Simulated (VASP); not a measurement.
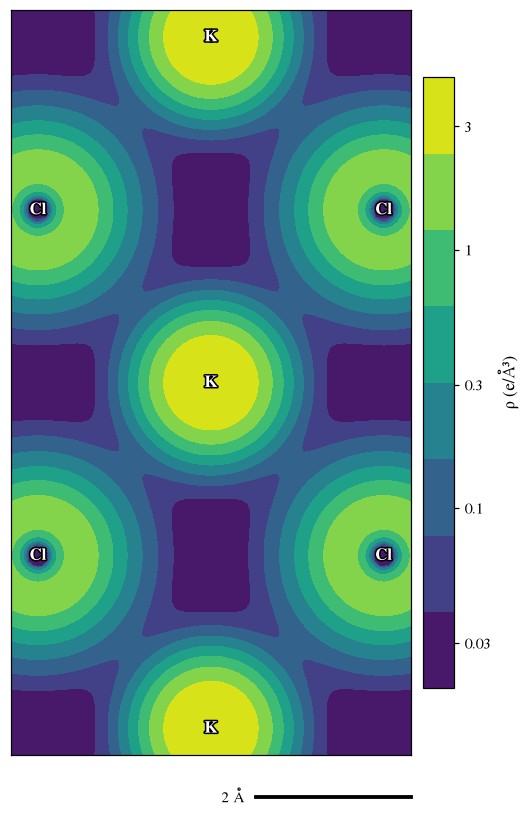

Figure 1: KCl. Valence electron density on the (001) plane of the conventional cell.

Space group I4/mmm; a generated structure, not necessarily the stable one; computed pressure about −4 GPa in this cell.

Level of theory: Kohn-Sham DFT of a periodic cell, LDA, VASP PAW LDA potentials, recommended in VASP.

In a PAW calculation such maps are meaningful between the atoms, not at the nuclei.

Q: What do the fields say about this system?

A:
- The section cuts through K and Cl sites.
- K–Cl (3.16 Å): ρ at the midpoint is about 0.09 e/Å³.
- Between the atoms the lowest density in this plane is 0.02 e/Å³.

Run time: the VASP run behind this (4 atoms in its input) took 4.1 s (wall time) on one MPI rank of Intel Xeon Platinum 8259CL (Skylake/Cascade Lake). The host was shared, so the time is rough.
